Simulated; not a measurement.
# Collinear magnetic orders of Rh/1 ML Cr on Rh(111), hcp site, 2 substrate layers

Aim: find out whether Rh/1 ML Cr on Rh(111), hcp site, 2 substrate layers carries moments, and which collinear order costs least.

Method: LDA; plane-wave spin-polarised DFT, collinear, PAW, self-consistent single point; PAW set soft_1.

## (1) The structure

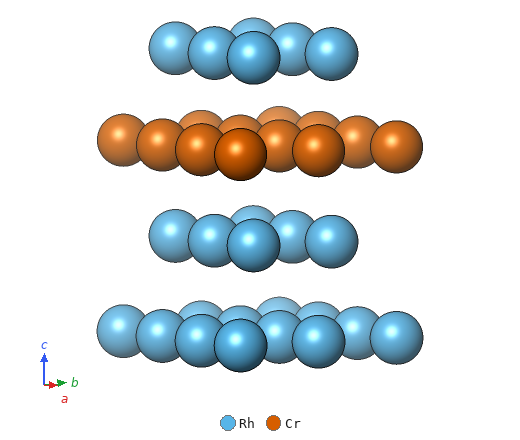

Start, viewed from the side, with the c axis up; rhodium blue, chromium orange. 3×2×1 cells are drawn. Some periodic images of atoms are drawn too.

The cell holds 4 atoms: 3 Rh and 1 Cr. Cell: a = 2.684 Å, b = 2.684 Å, c = 20.422 Å, α = 90.0°, β = 90.0°, γ = 120.0°. pseudomorphic film on a typed substrate lattice, hard-sphere layer spacings, unrelaxed, 14 A of vacuum. Vacuum lies along c.

## (2) Run 1 (ferro +)

The first start has every moment pointing the same way.

Input file input.yaml:

```yaml
crystal:
  lattice:
    - [2.683965, 0.0, 0.0]
    - [-1.341983, 2.324382, 0.0]
    - [0.0, 0.0, 20.421611]
  atoms:
    - { symbol: Rh, position: [0.0, 0.0, 0.342774] }
    - { symbol: Rh, position: [0.666667, 0.333333, 0.450084] }
    - { symbol: Cr, position: [0.0, 0.0, 0.553655], spin: 2.5 }
    - { symbol: Rh, position: [0.666667, 0.333333, 0.657226] }
magnetization:
  spin_polarized: true
kpoints:
  mp_grid: { grid: [20, 20, 1] }
hamiltonian:
  xc: lda
  pseudopotentials: { kind: paw, paw: { folder: soft_1 }, xc_functional: pbe }
scf:
  occupations: { method: fermi_dirac, width: 0.05 }
  lower_state_search: "off"
checkpoint:
  write: ground.run
  compress: false
  write_wavefunctions: false
  write_every: 100000
output:
  write_density: true
  write_potential: true
  elf: true
  volumetric_format: npy
```

Command:

```
$ dft run input.yaml --threads 4 --pin off --max-ram 8192MiB --backend cpu --events-out ev --progress --plain --runs-dir out
```

Numbers of over 12 decimals in the logs are rounded to 6 here.

Output:

```text
Warning: the atoms were moved onto the symmetric positions of the space group found under crystal.symmetry.tolerance 1.0e-5 (fractional; no operation is sought that the atoms, as they stand in a round, miss by more than twice it, and no atom is moved by as much as it), and the run uses the moved positions. Before a round's move an operation carried an atom to 1.34e-6 Å from where it should land, the largest such dist [...]
Engine: dft, x86_64-unknown-linux-gnu
Pseudopotentials: kind: paw
Pseudopotential: Rh, paw, valence charge 17, recommended cutoff 420 eV (normal), soft_1/Rh.paw
Pseudopotential: Cr, paw, valence charge 14, recommended cutoff 420 eV (normal), soft_1/Cr.paw
Functional definition: SPW92
  exchange = slater_x
  correlation = pw_c
Crystal: 4 atoms, lattice volume = 127.401 Å³
Basis set: ecut = 420 eV, 2511 PW (Γ)
Bands: 41, of which v1, the nominal top of the filled ones, is band 33 counted from 1 (32 counted from 0)
Symmetry: 6 space group operations
Space group: P3m1 (ITA 156), of the structure as read, at distance tolerance 5.0e-5 Å
Magnetic group: BNS 156.49 (UNI 1279), of the structure as read, at distance tolerance 5.0e-5 Å
k-points: 44 of 400 (time reversal used)
Non-local potential: Rh, projectors of the file, l = 0: 3, l = 1: 2, l = 2: 2, l = 3: 1
Non-local potential: Cr, projectors of the file, l = 0: 3, l = 1: 2, l = 2: 3, l = 3: 1
PAW form: soft (Blöchl's): semilocal exchange-correlation on the pseudo side does not see the compensation charge
PAW frozen core: Rh, regenerated for the run's functional, and the local potential with it (the file was generated under x = pbe(κ = 0.804, μ = 0.219515), c = pbe(β = 0.066725))
PAW frozen core: Cr, regenerated for the run's functional, and the local potential with it (the file was generated under x = pbe(κ = 0.804, μ = 0.219515), c = pbe(β = 0.066725))
PAW one-centre angular grid: Rh, 590 points (default); XC on 64 Gauss nodes
PAW one-centre angular grid: Cr, 590 points (default); XC on 64 Gauss nodes
Initial density: superposition of atomic densities (neutral atoms: chi_scale 0, normalization atom)
Starting moments: Σ|m| = 2.5 μB on 1 of 4 sites
Initial wavefunctions: pseudopotential atomic-orbital guess
Functional: x = slater, c = lda
SCF iter   1: F=—  HF=-22160.509054 eV  |F-HF|=—  |Δ(HF+E_count)|=         —  Δρ=9.83e-2 (↑9.83e-2 ↓3.28e-2)  dr2=1.51e1  dr2_m=2.81e0  M=0.951 μB ∫|m|=1.314 μB  β_m=0.30  ethr=3.10e-3  ⟨swp⟩=8.9  Hψ=16386  notcnv=0  defer=5
preconditioner: auto → LDOS  [metal: Δε(μ)=0.007 eV  Ē_g=5.824 eV  σ=0.050 eV  W_gap=0.04  n_scr=14 (ndim 8)  ℏωp=18.9 eV  f_vac=0.512  D(μ)=5.94/eV (n_scr^D=60)]
spin=Collinear: LDOS preconditioning applied to the charge; magnetization (m = ρ↑ − ρ↓) channel mixes plain (no charge-response kernel on spin).
SCF iter   2: F=—  HF=-22157.537299 eV  |F-HF|=—  |Δ(HF+E_count)|=    2.97e0  Δρ=4.90e-2 (↑4.90e-2 ↓2.09e-2)  dr2=2.89e0  dr2_m=1.05e0  M=1.037 μB ∫|m|=1.410 μB  β_m=0.30  ethr=3.10e-3  ⟨swp⟩=2.5  Hψ=7707  notcnv=0  defer=70
SCF iter   3: F=—  HF=-22157.120060 eV  |F-HF|=—  |Δ(HF+E_count)|=   4.17e-1  Δρ=2.27e-2 (↑2.27e-2 ↓1.99e-2)  dr2=4.06e-1  dr2_m=4.48e-1  M=1.032 μB ∫|m|=1.446 μB  β_m=0.30  ethr=3.10e-3  ⟨swp⟩=2.2  Hψ=5952  notcnv=0  defer=67
SCF iter   4: F=—  HF=-22157.141725 eV  |F-HF|=—  |Δ(HF+E_count)|=   2.17e-2  Δρ=2.32e-2 (↑2.32e-2 ↓1.34e-2)  dr2=4.09e-1  dr2_m=3.75e-1  M=0.885 μB ∫|m|=1.307 μB  β_m=0.30  ethr=6.25e-4  ⟨swp⟩=3.1  Hψ=6276  notcnv=0  defer=61
SCF iter   5: F=—  HF=-22157.174233 eV  |F-HF|=—  |Δ(HF+E_count)|=   3.25e-2  Δρ=1.95e-2 (↑1.95e-2 ↓1.13e-2)  dr2=3.15e-1  dr2_m=2.67e-1  M=0.795 μB ∫|m|=1.210 μB  β_m=0.30  ethr=6.25e-4  ⟨swp⟩=1.5  Hψ=3897  notcnv=0  defer=61
SCF iter   6: F=—  HF=-22157.193455 eV  |F-HF|=—  |Δ(HF+E_count)|=   1.92e-2  Δρ=1.23e-2 (↑1.20e-2 ↓1.23e-2)  dr2=1.00e-2  dr2_m=1.71e-1  M=0.745 μB ∫|m|=1.145 μB  β_m=0.30  ethr=4.85e-4  ⟨swp⟩=2.1  Hψ=4557  notcnv=0  defer=57
SCF iter   7: F=—  HF=-22157.214128 eV  |F-HF|=—  |Δ(HF+E_count)|=   2.07e-2  Δρ=1.13e-2 (↑1.02e-2 ↓1.13e-2)  dr2=5.08e-3  dr2_m=1.34e-1  M=0.675 μB ∫|m|=1.057 μB  β_m=0.30  ethr=1.54e-5  ⟨swp⟩=2.4  Hψ=5323  notcnv=0  defer=51
SCF iter   8: F=—  HF=-22157.229945 eV  |F-HF|=—  |Δ(HF+E_count)|=   1.58e-2  Δρ=1.04e-2 (↑1.04e-2 ↓9.19e-3)  dr2=4.42e-3  dr2_m=1.12e-1  M=0.605 μB ∫|m|=0.965 μB  β_m=0.30  ethr=7.81e-6  ⟨swp⟩=2.1  Hψ=5544  notcnv=0  defer=51
SCF iter   9: F=—  HF=-22157.242039 eV  |F-HF|=—  |Δ(HF+E_count)|=   1.21e-2  Δρ=8.72e-3 (↑8.49e-3 ↓8.72e-3)  dr2=1.24e-3  dr2_m=8.64e-2  M=0.554 μB ∫|m|=0.892 μB  β_m=0.30  ethr=6.80e-6  ⟨swp⟩=2.0  Hψ=5293  notcnv=0  defer=51
SCF iter  10: F=—  HF=-22157.251987 eV  |F-HF|=—  |Δ(HF+E_count)|=   9.95e-3  Δρ=7.95e-3 (↑7.95e-3 ↓7.55e-3)  dr2=8.30e-4  dr2_m=7.01e-2  M=0.504 μB ∫|m|=0.820 μB  β_m=0.30  ethr=1.90e-6  ⟨swp⟩=2.4  Hψ=4773  notcnv=0  defer=51
[...]
spin-set hold released at iteration 11 (site moments contracting): the magnetisation degrees of freedom join the quasi-Newton model from the next iteration; the mixer history was flushed
[...]
SCF iter  24: F=-22157.299606 eV  HF=-22157.299606 eV  |F-HF|=5.01e-8  |Δ(HF+E_count)|=   2.51e-8  Δρ=5.54e-6 (↑3.80e-6 ↓5.54e-6)  dr2=5.76e-8  dr2_m=1.14e-8  M=0.000 μB ∫|m|=0.001 μB  β_m=0.88  ethr=1.54e-10  ⟨swp⟩=9.2  Hψ=10698  notcnv=0
iter 25 did not close the SCF: its close was put off for a magnetic moment that had not settled (scf_convergence_deferred on its scf_iter line)
SCF iter  25: F=-22157.299606 eV  HF=-22157.299606 eV  |F-HF|=1.16e-8  |Δ(HF+E_count)|=   4.32e-9  Δρ=2.42e-6 (↑2.41e-6 ↓2.42e-6)  dr2=1.40e-8  dr2_m=5.56e-9  M=-0.000 μB ∫|m|=0.000 μB  β_m=0.94  ethr=8.86e-11  ⟨swp⟩=1.0  Hψ=9019  notcnv=0
iter 26 did not close the SCF: its close was put off for a magnetic moment that had not settled (scf_convergence_deferred on its scf_iter line)
SCF iter  26: F=-22157.299606 eV  HF=-22157.299606 eV  |F-HF|=3.52e-9  |Δ(HF+E_count)|=   2.82e-9  Δρ=1.14e-6 (↑1.14e-6 ↓1.14e-6)  dr2=3.97e-9  dr2_m=8.33e-10  M=-0.000 μB ∫|m|=0.000 μB  β_m=0.95  ethr=2.15e-11  ⟨swp⟩=1.0  Hψ=9831  notcnv=0
iter 27 did not close the SCF: its close was put off for a magnetic moment that had not settled (scf_convergence_deferred on its scf_iter line)
SCF iter  27: F=-22157.299606 eV  HF=-22157.299606 eV  |F-HF|=4.98e-9  |Δ(HF+E_count)|=  6.11e-10  Δρ=9.61e-7 (↑9.61e-7 ↓7.44e-7)  dr2=5.41e-9  dr2_m=2.43e-10  M=-0.000 μB ∫|m|=0.000 μB  β_m=0.79  ethr=6.10e-12  ⟨swp⟩=1.3  Hψ=11415  notcnv=0
iter 28 did not close the SCF: its close was put off for a magnetic moment that had not settled (scf_convergence_deferred on its scf_iter line)
SCF iter  28: F=-22157.299606 eV  HF=-22157.299606 eV  |F-HF|=3.78e-10  |Δ(HF+E_count)|=  7.71e-10  Δρ=5.85e-7 (↑5.85e-7 ↓3.15e-7)  dr2=3.11e-10  dr2_m=2.14e-10  M=-0.000 μB ∫|m|=0.000 μB  β_m=0.89  ethr=6.10e-12  ⟨swp⟩=1.2  Hψ=9330  notcnv=0
SCF iter  29: F=-22157.299606 eV  HF=-22157.299606 eV  |F-HF|=2.84e-10  |Δ(HF+E_count)|=  2.04e-10  Δρ=3.31e-7 (↑2.00e-7 ↓3.31e-7)  dr2=3.13e-10  dr2_m=3.87e-11  M=0.000 μB ∫|m|=0.000 μB  ethr=1.00e-12  ⟨swp⟩=1.2  Hψ=9837  notcnv=0
WARN: the starting moments were not kept: the SCF closed with an absolute magnetisation of 3.8e-5 μB, where they sum to 2.5 μB in size (1 site). That is at most 0.1 of that sum. Measured as dr2_m measures the in/out step, that magnetisation stands 3.6e-10 eV from none, at or under the dr2_threshold of 1.0e-7 eV: it is no larger than a step whose dr2_m would equal this threshold. The system may hold no moment; this SC [...]
SCF 1 converged in 29 iterations: F = -22157.299606 eV  dr2 = 3.13e-10
  greatest PAW one-centre occupation: 1.001 electrons in one spin orbital (limit 2), on the Cr atom at site 2 (counted from 0), in its partial waves of l = 0
WARN: The output density's exchange-correlation potential varies sharply where the density is thin. Do not read a vacuum level from v_tot or v_xc, or from such a field of the output density. On a cell that repeats whose density bears no net charge and no dipole along the vacuum's axis use v_es (v_loc + v_h of the components); under efield.dipole_correction with no amplitude use v_es + v_field, which holds any externa [...]
SCF converged after 29 iterations
Magnetization: 0.0000 μB (32.5000 up, 32.5000 down)
Absolute magnetization: 0.0000 μB (∫|ρ↑−ρ↓|, with the PAW one-centre terms)
Spin contamination: 0.0000 ħ² per cell (⟨S²⟩ above its minimum at these occupations)
Per-site moments (μB) at R_I (Å): [(1.612027626348258e-5, 1.107134), (9.368878002265834e-6, 1.081570), (-8.701387658703454e-6, 1.081570), (9.21342285930679e-7, 1.081570)]
Free energy (F): -22157.299606 eV
Harris-Foulkes:  -22157.299606 eV  (|F-HF|=2.84e-10)
Internal energy: -22157.248045 eV  (E = F + TS)
E sigma→0 (E₀):  -22157.273825 eV
Entropy (-TS):   -0.051561 eV (-12.890 meV/atom)
Fermi energy:    5.767844 eV
--- Per-component energies (eV) ---
  E_band       = -1417.164482
  E_kinetic    = 1908.631373
  E_local      = -76577.519973  (includes V_loc(G=0)·N_el)
  E_nonlocal   = 960.655369
  E_hartree    = 37169.443096
  E_xc         = -713.374228
  E_vxc        = -900.869280  (∫ρ·V_xc dr)
  E_paw        = -11604.880209  (= ΣΔE_a)
  E_vpaw       = -1146.951597  (= ΣTr[D̂ρ^β])
  E_aug_tail   = 0.000751  (compensation charges beyond the density's cutoff)
  E_ewald      = 26697.563206
  E_core_change = 2.232571  (= ΣΔE_core)
  E_smearing   = -0.051561  (= −TS)
  E_closure    = 0.000000  (closes the sum)
  Σ components = -22157.299606   (vs F -22157.299606, Δ=0.00e0)
--- Band table (eV; the first three rows and the last of 88) ---
  k-point 0 ↑: bands = [... 29 lower, 4.5578, 4.5578, 4.9568, 4.9568, 5.7700, 5.7700, 5.9114, 6.2150, ... 4 higher]
  k-point 1 ↑: bands = [... 29 lower, 4.5599, 4.6789, 4.8183, 4.9448, 5.5228, 5.7659, 5.7819, 6.2251, ... 4 higher]
  k-point 2 ↑: bands = [... 29 lower, 4.3820, 4.5609, 4.8127, 4.9213, 5.1260, 5.6885, 5.7601, 6.2579, ... 4 higher]
  k-point 43 ↓: bands = [... 29 lower, 4.5444, 5.5283, 5.7535, 6.2782, 6.4080, 6.4739, 7.0666, 11.8920, ... 4 higher]
```

Run time: 15 s. Hardware: 4 threads of Intel Xeon 6975P-C (Granite Rapids), shared host; peak memory 0.79 GiB; 56 s of CPU time.

The site moment vanishes on all atoms.

The run ends non-magnetic by the rule used here (no moment over 0.15 μB; the largest is 0.000).

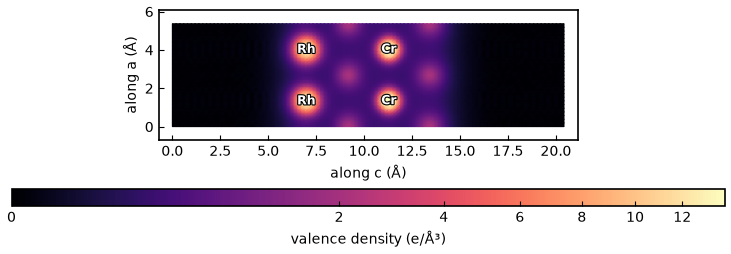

Valence density in the ca plane at fractional y = 0.000, with atoms of Rh and Cr within 0.2 Å of it. It is the smooth field of the valence electrons, not physical close to the nuclei. The map starts off the cell's origin, so that atoms lie inside it. The colour scale is stretched toward low values.

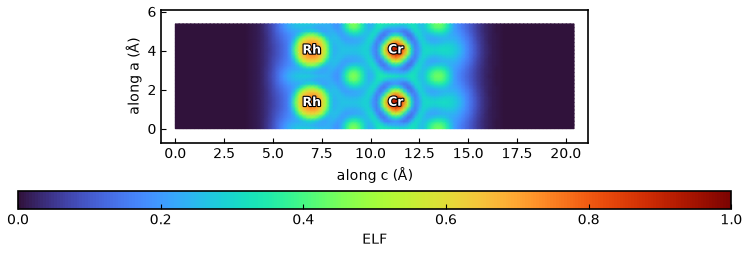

ELF in the ca plane at fractional y = 0.000, with atoms of Rh and Cr within 0.2 Å of it. It is the smooth field of the valence electrons, not physical close to the nuclei. The map starts off the cell's origin, so that atoms lie inside it.

## (3) Start 2: antiferro q=(0,1/2,0) +−

Wavevectors q are in fractions of the reciprocal vectors of the first cell as typed.

Now an order with opposed moments, at the same cutoff and smearing.

This order needs a doubled cell of 8 atoms.

input.yaml, the sections that differ from step 2:

```yaml
crystal:
  lattice:
    - [2.683965, 0.0, 0.0]
    - [-2.683966, 4.648764, 0.0]
    - [0.0, 0.0, 20.421611]
  atoms:
    - { symbol: Rh, position: [0.0, 0.0, 0.342774] }
    - { symbol: Rh, position: [0.0, 0.5, 0.342774] }
    - { symbol: Rh, position: [0.666667, 0.1666665, 0.450084] }
    - { symbol: Rh, position: [0.666667, 0.6666665, 0.450084] }
    - { symbol: Cr, position: [0.0, 0.0, 0.553655], spin: 2.5 }
    - { symbol: Cr, position: [0.0, 0.5, 0.553655], spin: -2.5 }
    - { symbol: Rh, position: [0.666667, 0.1666665, 0.657226] }
    - { symbol: Rh, position: [0.666667, 0.6666665, 0.657226] }
kpoints:
  mp_grid: { grid: [20, 10, 1] }
# magnetization, hamiltonian, scf, checkpoint: as in step 2
# output: removed
```

Output:

```text
[...]
Crystal: 8 atoms, lattice volume = 254.803 Å³
Basis set: ecut = 420 eV, 4979 PW (Γ)
Bands: 81, of which v1, the nominal top of the filled ones, is band 65 counted from 1 (64 counted from 0)
Symmetry: 2 space group operations
[...]
k-points: 61 of 200 (time reversal used)
[...]
Starting moments: Σ|m| = 5 μB on 2 of 8 sites
Starting magnetic order: antiferromagnet; a translation exchanges its spin sublattices: spin-degenerate at every k-point
[...]
SCF iter   1: F=—  HF=-44321.368849 eV  |F-HF|=—  |Δ(HF+E_count)|=         —  Δρ=6.79e-2 (↑6.79e-2 ↓6.79e-2)  dr2=2.87e1  dr2_m=4.12e0  M=0.000 μB ∫|m|=2.922 μB  β_m=0.30  ethr=3.10e-3  ⟨swp⟩=8.1  Hψ=20969  notcnv=0  defer=45
[...]
SCF iter  30: F=-44314.599212 eV  HF=-44314.599212 eV  |F-HF|=1.89e-10  |Δ(HF+E_count)|=  1.46e-11  Δρ=1.80e-7 (↑1.73e-7 ↓1.80e-7)  dr2=1.22e-10  dr2_m=4.93e-11  M=0.000 μB ∫|m|=0.000 μB  ethr=1.00e-12  ⟨swp⟩=1.2  Hψ=12279  notcnv=0
[...]
SCF 1 converged in 30 iterations: F = -44314.599212 eV  dr2 = 1.22e-10
[...]
SCF converged after 30 iterations
Magnetization: 0.0000 μB (65.0000 up, 65.0000 down)
Absolute magnetization: 0.0001 μB (∫|ρ↑−ρ↓|, with the PAW one-centre terms)
[...]
Per-site moments (μB) at R_I (Å): [(-1.7724796909640767e-5, 1.107134), (1.7724796909640767e-5, 1.107134), (-1.9570884941093044e-6, 1.081569), (1.9570884941093044e-6, 1.081569), (-3.510516991442151e-5, 1.081569), (3.510516991442151e-5, 1.081569), (2.7360195084618723e-7, 1.081569), (-2.736019508461876e-7, 1.081569)]
Free energy (F): -44314.599212 eV
[...]
Internal energy: -44314.496090 eV  (E = F + TS)
E sigma→0 (E₀):  -44314.547651 eV
Entropy (-TS):   -0.103122 eV (-12.890 meV/atom)
Fermi energy:    5.767843 eV
[...]
```

Wall time 35 s (4 threads); peak memory 1.7 GiB.

The site moment vanishes on all atoms.

The run ends non-magnetic by the rule used here (no moment over 0.15 μB; the largest is 0.000).

## (4) Results

| Property | Result |
| --- | --- |
| lowest state found | non-magnetic |
| starts that kept a moment | 0 of 2 |

**Reading.** None of the 2 starts keeps a moment, so these runs find no magnetism at this level; orders in larger cells may still exist. The runs' energies spread over under 0.001 meV an atom.

**Limits.** Only free energies at a smearing of 0.05 eV are compared; with states at the Fermi level the differences shift at zero width. Only the starts of this study were tried, which is no proof of the ground state: further patterns and wavevectors are not in the ranking. The program's own search for lower states was off in the run that this rests on.

[Logs and program files are shortened in this print: banners, set-up blocks, solver, clock and traceback lines can be left out without a mark of their own.]

[Logs are printed without paths, hosts, clocks, repeated set-up lines and the standing remarks that a program may print on its own settings, such as how far it seeks lower states.]

[Hosts, paths, dates, database ids (printed as entryN), source tags and the programs' standing remarks are cut or masked in the printed files.]

[Where a cell is said to come from a database of computed structures, the database is the Materials Project.]
